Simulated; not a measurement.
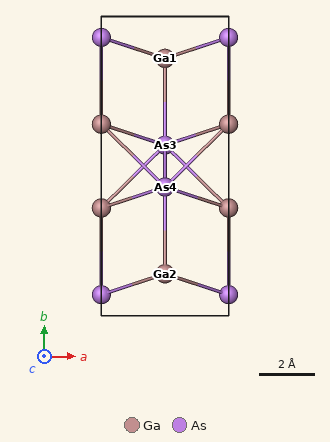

Figure 1. The starting structure (ball-and-stick view of the cell 2 times as large as that of the calculation, set on its symmetry axes, along the c axis; atoms are numbered from 1 in the order of the input).

**Geometry relaxation of GaAs (part 1 of 2)**

The run: geometry relaxation of GaAs (Cmcm, 4 atoms in the cell). Method and program: DFT PBE, scalar-relativistic, plane waves, PAW, no spin polarisation.

The structure was made by swapping elements on the sites of another compound; it need not be a known phase. It belongs to a series of runs on one base structure; here: CaSi type (Cmcm, No. 63). Figures and captions count atoms from 1; the log counts them from 0 in places.

Output
```
Engine: dft, x86_64-unknown-linux-gnu
Pseudopotentials: kind: paw
Pseudopotential: Ga, paw, valence charge 13, recommended cutoff 420 eV (normal), Ga.paw
Pseudopotential: As, paw, valence charge 15, recommended cutoff 420 eV (normal), As.paw
Functional definition: PBE
  parameter kappa = 0.804
  parameter beta = 0.06672455060314922
  exchange = pbe_x(kappa = kappa, mu = beta*pi^2/3)
  correlation = pbe_c(beta = beta)
Crystal: 4 atoms, lattice volume = 102.675 Å³
Basis set: ecut = 420 eV, 1997 PW (Γ), exchange–correlation on 80×80×54 points (8 copies of the dense FFT grid, shifted against one another)
Bands: 34, of which v1, the nominal top of the filled ones, is band 28 counted from 1 (27 counted from 0)
Symmetry: 8 space group operations
Space group: Cmcm (ITA 63), of the structure as read, at distance tolerance 4.7e-5 Å
k-points: 21 of 64
Non-local potential: Ga, projectors of the file, l = 0: 2, l = 1: 2, l = 2: 3, l = 3: 1
Non-local potential: As, projectors of the file, l = 0: 2, l = 1: 2, l = 2: 3, l = 3: 1
PAW form: soft (Blöchl's): semilocal exchange-correlation on the pseudo side does not see the compensation charge
PAW one-centre angular grid: Ga, 590 points (default); XC on 64 Gauss nodes
PAW one-centre angular grid: As, 590 points (default); XC on 64 Gauss nodes
Initial density: superposition of atomic densities (neutral atoms: chi_scale 0, normalization atom), corrected by the library's trained network
Initial wavefunctions: pseudopotential atomic-orbital guess
Functional: x = pbe(κ = 0.804, μ = 0.2195149727645171), c = pbe(β = 0.06672455060314922)
SCF iter   1: F=—  HF=-17277.605454 eV  |F-HF|=—  |Δ(HF+E_count)|=         —  Δρ=1.53e-3  dr2=3.70e-3  ethr=1.77e-3  ⟨swp⟩=5.8  Hψ=2693  notcnv=0
preconditioner: auto → LDOS  [metal: Δε(μ)=0.059 eV  Ē_g=13.146 eV  σ=0.100 eV  W_gap=0.32  n_scr=26 (ndim 8)  ℏωp=22.0 eV  f_vac=0.017  D(μ)=1.53/eV (n_scr^D=8)  β→1.0]
SCF iter   2: F=—  HF=-17277.604768 eV  |F-HF|=—  |Δ(HF+E_count)|=   6.86e-4  Δρ=5.08e-4  dr2=3.72e-4  ethr=6.60e-6  ⟨swp⟩=2.0  Hψ=1470  notcnv=0
SCF iter   3: F=—  HF=-17277.604676 eV  |F-HF|=—  |Δ(HF+E_count)|=   9.26e-5  Δρ=2.51e-4  dr2=1.06e-4  ethr=6.64e-7  ⟨swp⟩=2.0  Hψ=1273  notcnv=0
SCF iter   4: F=—  HF=-17277.604625 eV  |F-HF|=—  |Δ(HF+E_count)|=   5.08e-5  Δρ=9.49e-5  dr2=1.96e-5  ethr=1.89e-7  ⟨swp⟩=2.0  Hψ=1271  notcnv=0
SCF iter   5: F=—  HF=-17277.604614 eV  |F-HF|=—  |Δ(HF+E_count)|=   1.06e-5  Δρ=3.35e-5  dr2=1.15e-6  ethr=3.51e-8  ⟨swp⟩=2.0  Hψ=1273  notcnv=0
SCF iter   6: F=-17277.604614 eV  HF=-17277.604614 eV  |F-HF|=9.45e-9  |Δ(HF+E_count)|=   3.32e-7  Δρ=5.83e-6  dr2=5.64e-8  ethr=1.79e-10  ⟨swp⟩=5.8  Hψ=3378  notcnv=0
SCF 1 converged in 6 iterations: F = -17277.604614 eV  dr2 = 5.64e-8
  greatest PAW one-centre occupation: 0.999 electrons in one spin orbital (limit 2), on the As atom at site 3 (counted from 0), in its partial waves of l = 2
relax step   1: F+E_penalty+E_count = -17277.60461381 eV  Δ(F+E_penalty+E_count) = +0.000e0 eV  max|allowed force component| = 4.120e-1 eV/Å  Δτ_max = 0.0000 Å  P = -2.424 GPa  Ω = 102.675 Å³  (6 SCF iters, dr2 threshold 1.00e-7 eV, accepted)
Crystal: 4 atoms, lattice volume = 95.906 Å³
Basis set: ecut = 420 eV, 1863 PW (Γ), exchange–correlation on 80×80×54 points (8 copies of the dense FFT grid, shifted against one another)
Initial density: handed on by an earlier stage of this run
Initial wavefunctions: those handed on with the density
iter 1 solved again at ethr=3.59e-5 eV; its pass at ethr=3.10e-3 eV (dr2=2.01e-2 eV) is discarded
SCF iter   1: F=—  HF=-17277.758976 eV  |F-HF|=—  |Δ(HF+E_count)|=         —  Δρ=4.30e-3  dr2=2.02e-2  ethr=3.59e-5  ⟨swp⟩=1.0  Hψ=3412  notcnv=0
preconditioner: auto → LDOS  [metal: Δε(μ)=0.053 eV  Ē_g=13.338 eV  σ=0.100 eV  W_gap=0.27  n_scr=26 (ndim 8)  ℏωp=22.8 eV  f_vac=0.012  D(μ)=1.46/eV (n_scr^D=8)  β→1.0]
SCF iter   2: F=—  HF=-17277.756926 eV  |F-HF|=—  |Δ(HF+E_count)|=   2.05e-3  Δρ=2.51e-3  dr2=1.45e-2  ethr=3.59e-5  ⟨swp⟩=2.0  Hψ=1428  notcnv=0
SCF iter   3: F=—  HF=-17277.752886 eV  |F-HF|=—  |Δ(HF+E_count)|=   4.04e-3  Δρ=4.36e-4  dr2=3.34e-4  ethr=2.58e-5  ⟨swp⟩=3.0  Hψ=1397  notcnv=0
SCF iter   4: F=—  HF=-17277.752856 eV  |F-HF|=—  |Δ(HF+E_count)|=   2.97e-5  Δρ=1.00e-4  dr2=8.73e-6  ethr=5.96e-7  ⟨swp⟩=3.0  Hψ=1312  notcnv=0
SCF iter   5: F=—  HF=-17277.752865 eV  |F-HF|=—  |Δ(HF+E_count)|=   8.55e-6  Δρ=4.93e-5  dr2=1.41e-6  ethr=1.56e-8  ⟨swp⟩=2.2  Hψ=1244  notcnv=0
SCF iter   6: F=-17277.752863 eV  HF=-17277.752863 eV  |F-HF|=1.75e-8  |Δ(HF+E_count)|=   1.36e-6  Δρ=9.81e-6  dr2=5.46e-8  ethr=7.14e-10  ⟨swp⟩=6.1  Hψ=3140  notcnv=0
SCF 2 converged in 6 iterations: F = -17277.752863 eV  dr2 = 5.46e-8
relax step   2: F+E_penalty+E_count = -17277.75286322 eV  Δ(F+E_penalty+E_count) = -1.482e-1 eV  max|allowed force component| = 2.387e-1 eV/Å  Δτ_max = 0.0736 Å  P = -1.393 GPa  Ω = 95.906 Å³  energy of the carried Pulay correction = +1.000e-3 eV  (6 SCF iters, dr2 threshold 4.00e-7 eV, accepted)
Crystal: 4 atoms, lattice volume = 87.553 Å³
Basis set: ecut = 420 eV, 1731 PW (Γ), exchange–correlation on 80×80×54 points (8 copies of the dense FFT grid, shifted against one another)
iter 1 solved again at ethr=1.20e-4 eV; its pass at ethr=3.10e-3 eV (dr2=6.71e-2 eV) is discarded
SCF iter   1: F=—  HF=-17277.817604 eV  |F-HF|=—  |Δ(HF+E_count)|=         —  Δρ=8.05e-3  dr2=6.80e-2  ethr=1.20e-4  ⟨swp⟩=1.1  Hψ=3482  notcnv=0
preconditioner: auto → Resta (q_TF=auto, 2.532 Å⁻¹)  ε∞=4.1  [insulator: Δε(μ)=0.117 eV  Ē_g=13.613 eV  σ=0.100 eV  W_gap=0.51  n_scr=26 (ndim 8)  ℏωp=23.8 eV  f_vac=0.008  D(μ)=0.56/eV (n_scr^D=0)  ε∞_Penn≈4.1]
SCF iter   2: F=—  HF=-17277.798573 eV  |F-HF|=—  |Δ(HF+E_count)|=   1.90e-2  Δρ=3.59e-3  dr2=1.08e-2  ethr=1.20e-4  ⟨swp⟩=2.0  Hψ=944  notcnv=0
SCF iter   3: F=—  HF=-17277.795725 eV  |F-HF|=—  |Δ(HF+E_count)|=   2.85e-3  Δρ=6.59e-4  dr2=2.97e-4  ethr=1.93e-5  ⟨swp⟩=2.2  Hψ=1234  notcnv=0
SCF iter   4: F=—  HF=-17277.795770 eV  |F-HF|=—  |Δ(HF+E_count)|=   4.50e-5  Δρ=2.35e-4  dr2=4.11e-5  ethr=5.31e-7  ⟨swp⟩=2.0  Hψ=1301  notcnv=0
SCF iter   5: F=—  HF=-17277.795774 eV  |F-HF|=—  |Δ(HF+E_count)|=   3.99e-6  Δρ=5.86e-5  dr2=4.52e-6  ethr=7.33e-8  ⟨swp⟩=2.0  Hψ=1301  notcnv=0
SCF iter   6: F=—  HF=-17277.795776 eV  |F-HF|=—  |Δ(HF+E_count)|=   2.39e-6  Δρ=3.15e-5  dr2=6.42e-7  ethr=8.06e-9  ⟨swp⟩=2.0  Hψ=1091  notcnv=0
SCF iter   7: F=-17277.795776 eV  HF=-17277.795776 eV  |F-HF|=8.52e-8  |Δ(HF+E_count)|=   5.50e-7  Δρ=1.15e-5  dr2=1.32e-7  ethr=7.14e-10  ⟨swp⟩=6.0  Hψ=3226  notcnv=0
SCF 3 converged in 7 iterations: F = -17277.795776 eV  dr2 = 1.32e-7
relax step   3: F+E_penalty+E_count = -17277.79577564 eV  Δ(F+E_penalty+E_count) = -4.291e-2 eV  max|allowed force component| = 1.522e-1 eV/Å  Δτ_max = 0.1312 Å  P = +1.237 GPa  Ω = 87.553 Å³  energy of the carried Pulay correction = +2.333e-3 eV  (7 SCF iters, dr2 threshold 4.00e-7 eV, accepted)
Crystal: 4 atoms, lattice volume = 90.622 Å³
Basis set: ecut = 420 eV, 1783 PW (Γ), exchange–correlation on 80×80×54 points (8 copies of the dense FFT grid, shifted against one another)
iter 1 solved again at ethr=2.10e-5 eV; its pass at ethr=3.10e-3 eV (dr2=1.17e-2 eV) is discarded
SCF iter   1: F=—  HF=-17277.815802 eV  |F-HF|=—  |Δ(HF+E_count)|=         —  Δρ=3.38e-3  dr2=1.18e-2  ethr=2.10e-5  ⟨swp⟩=1.0  Hψ=3417  notcnv=0
preconditioner: auto → Kerker (q_TF=auto, 2.518 Å⁻¹)  [metal: Δε(μ)=0.089 eV  Ē_g=13.439 eV  σ=0.100 eV  W_gap=0.47  n_scr=26 (ndim 8)  ℏωp=23.4 eV  f_vac=0.011  D(μ)=0.66/eV (n_scr^D=0)]
SCF iter   2: F=—  HF=-17277.813303 eV  |F-HF|=—  |Δ(HF+E_count)|=   2.50e-3  Δρ=1.79e-3  dr2=4.33e-3  ethr=2.10e-5  ⟨swp⟩=1.0  Hψ=714  notcnv=0
SCF iter   3: F=—  HF=-17277.812221 eV  |F-HF|=—  |Δ(HF+E_count)|=   1.08e-3  Δρ=3.45e-4  dr2=1.97e-4  ethr=7.72e-6  ⟨swp⟩=2.0  Hψ=1092  notcnv=0
SCF iter   4: F=—  HF=-17277.812205 eV  |F-HF|=—  |Δ(HF+E_count)|=   1.54e-5  Δρ=2.41e-4  dr2=8.06e-5  ethr=3.52e-7  ⟨swp⟩=2.0  Hψ=1282  notcnv=0
SCF iter   5: F=—  HF=-17277.812160 eV  |F-HF|=—  |Δ(HF+E_count)|=   4.55e-5  Δρ=6.91e-5  dr2=1.36e-5  ethr=1.44e-7  ⟨swp⟩=3.0  Hψ=1333  notcnv=0
SCF iter   6: F=—  HF=-17277.812161 eV  |F-HF|=—  |Δ(HF+E_count)|=   1.69e-6  Δρ=3.43e-5  dr2=2.20e-6  ethr=2.43e-8  ⟨swp⟩=2.0  Hψ=1301  notcnv=0
SCF iter   7: F=—  HF=-17277.812161 eV  |F-HF|=—  |Δ(HF+E_count)|=   6.33e-7  Δρ=1.91e-5  dr2=4.40e-7  ethr=7.14e-10  ⟨swp⟩=6.7  Hψ=3525  notcnv=0
SCF iter   8: F=-17277.812161 eV  HF=-17277.812161 eV  |F-HF|=4.59e-8  |Δ(HF+E_count)|=   6.07e-8  Δρ=6.41e-6  dr2=5.22e-8  ethr=7.14e-10  ⟨swp⟩=5.2  Hψ=2734  notcnv=0
SCF 4 converged in 8 iterations: F = -17277.812161 eV  dr2 = 5.22e-8
relax step   4: F+E_penalty+E_count = -17277.81216092 eV  Δ(F+E_penalty+E_count) = -1.639e-2 eV  max|allowed force component| = 6.548e-2 eV/Å  Δτ_max = 0.0627 Å  P = -0.345 GPa  Ω = 90.622 Å³  energy of the carried Pulay correction = +1.830e-3 eV  (8 SCF iters, dr2 threshold 4.00e-7 eV, accepted)
Crystal: 4 atoms, lattice volume = 90.120 Å³
Basis set: ecut = 420 eV, 1759 PW (Γ), exchange–correlation on 80×80×54 points (8 copies of the dense FFT grid, shifted against one another)
iter 1 solved again at ethr=1.82e-7 eV; its pass at ethr=3.10e-3 eV (dr2=1.02e-4 eV) is discarded
SCF iter   1: F=—  HF=-17277.813166 eV  |F-HF|=—  |Δ(HF+E_count)|=         —  Δρ=3.64e-4  dr2=1.02e-4  ethr=1.82e-7  ⟨swp⟩=2.1  Hψ=3337  notcnv=0
preconditioner: auto → Kerker (q_TF=auto, 2.520 Å⁻¹)  [metal: Δε(μ)=0.080 eV  Ē_g=13.472 eV  σ=0.100 eV  W_gap=0.42  n_scr=26 (ndim 8)  ℏωp=23.5 eV  f_vac=0.011  D(μ)=0.59/eV (n_scr^D=0)]
SCF iter   2: F=—  HF=-17277.813150 eV  |F-HF|=—  |Δ(HF+E_count)|=   1.57e-5  Δρ=2.01e-4  dr2=3.99e-5  ethr=1.82e-7  ⟨swp⟩=1.1  Hψ=717  notcnv=0
SCF iter   3: F=—  HF=-17277.813143 eV  |F-HF|=—  |Δ(HF+E_count)|=   6.97e-6  Δρ=4.77e-5  dr2=3.32e-6  ethr=7.13e-8  ⟨swp⟩=2.0  Hψ=1089  notcnv=0
SCF iter   4: F=—  HF=-17277.813143 eV  |F-HF|=—  |Δ(HF+E_count)|=   8.72e-7  Δρ=2.93e-5  dr2=1.42e-6  ethr=5.93e-9  ⟨swp⟩=2.7  Hψ=1395  notcnv=0
SCF iter   5: F=—  HF=-17277.813142 eV  |F-HF|=—  |Δ(HF+E_count)|=   2.20e-7  Δρ=1.18e-5  dr2=4.63e-7  ethr=2.53e-9  ⟨swp⟩=2.0  Hψ=937  notcnv=0
SCF iter   6: F=-17277.813142 eV  HF=-17277.813142 eV  |F-HF|=4.59e-8  |Δ(HF+E_count)|=   9.03e-8  Δρ=5.49e-6  dr2=8.17e-8  ethr=7.14e-10  ⟨swp⟩=4.0  Hψ=2567  notcnv=0
SCF 5 converged in 6 iterations: F = -17277.813142 eV  dr2 = 8.17e-8
relax step   5: F+E_penalty+E_count = -17277.81314216 eV  Δ(F+E_penalty+E_count) = -9.812e-4 eV  max|allowed force component| = 1.900e-2 eV/Å  Δτ_max = 0.0065 Å  P = +0.044 GPa  Ω = 90.120 Å³  energy of the carried Pulay correction = +1.911e-3 eV  (6 SCF iters, dr2 threshold 4.00e-7 eV, accepted)
Initial wavefunctions: pseudopotential atomic-orbital guess (no wavefunctions were taken with the density)
iter 1 solved again at ethr=2.05e-8 eV; its pass at ethr=3.10e-3 eV (dr2=1.15e-5 eV) is discarded
SCF iter   1: F=—  HF=-17277.811103 eV  |F-HF|=—  |Δ(HF+E_count)|=         —  Δρ=1.16e-4  dr2=4.55e-6  ethr=2.05e-8  ⟨swp⟩=3.0  Hψ=4295  notcnv=0
preconditioner: auto → Kerker (q_TF=auto, 2.520 Å⁻¹)  [metal: Δε(μ)=0.080 eV  Ē_g=13.470 eV  σ=0.100 eV  W_gap=0.42  n_scr=26 (ndim 8)  ℏωp=23.5 eV  f_vac=0.011  D(μ)=0.59/eV (n_scr^D=0)]
SCF iter   2: F=—  HF=-17277.811103 eV  |F-HF|=—  |Δ(HF+E_count)|=   1.21e-8  Δρ=1.23e-4  dr2=6.44e-6  ethr=8.12e-9  ⟨swp⟩=2.0  Hψ=1224  notcnv=0
SCF iter   3: F=—  HF=-17277.811104 eV  |F-HF|=—  |Δ(HF+E_count)|=   2.51e-7  Δρ=3.37e-5  dr2=5.42e-7  ethr=8.12e-9  ⟨swp⟩=2.0  Hψ=1068  notcnv=0
SCF iter   4: F=—  HF=-17277.811103 eV  |F-HF|=—  |Δ(HF+E_count)|=   6.65e-7  Δρ=7.48e-6  dr2=5.73e-8  ethr=9.67e-10  ⟨swp⟩=2.0  Hψ=1080  notcnv=0
SCF iter   5: F=—  HF=-17277.811103 eV  |F-HF|=—  |Δ(HF+E_count)|=   1.70e-8  Δρ=3.70e-6  dr2=1.05e-8  ethr=1.02e-10  ⟨swp⟩=2.0  Hψ=1301  notcnv=0
SCF iter   6: F=-17277.811103 eV  HF=-17277.811103 eV  |F-HF|=1.35e-10  |Δ(HF+E_count)|=   1.00e-8  Δρ=8.27e-7  dr2=8.39e-10  ethr=4.57e-12  ⟨swp⟩=4.1  Hψ=2580  notcnv=0
SCF 6 converged in 6 iterations: F = -17277.811103 eV  dr2 = 8.39e-10
relax step   6: F+E_penalty+E_count = -17277.81110290 eV  Δ(F+E_penalty+E_count) = +2.039e-3 eV  max|allowed force component| = 1.891e-2 eV/Å  Δτ_max = 0.0000 Å  P = +0.044 GPa  Ω = 90.120 Å³  stress off target by 6.69e-2 GPa  SCF on the basis re-selected at this cell (its energy is not comparable with the rows above)  (6 SCF iters)
```

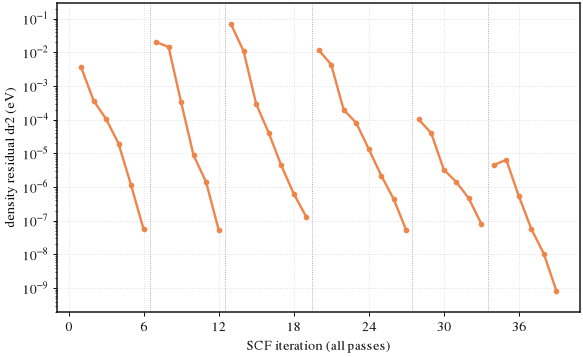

Figure 2. Convergence of the self-consistent field: density residual dr2 against the SCF iteration. The dotted lines part the SCF passes of the relaxation: geometry steps, rejected trials and re-solves on a re-selected basis. The 6 passes take 6 to 8 iterations each, 39 in all.

Time and hardware: the PBE cell relaxation behind this (4 atoms in its input) took 15 s on one thread of Intel Xeon 6975P-C (Granite Rapids), with a peak memory of 0.44 GiB. Launch command: `dft run input.yaml --threads 1 --pin off --max-ram 2560MiB --backend cpu --events-out ev --progress --plain --runs-dir out`. The host was shared with other jobs. The program was a development build.
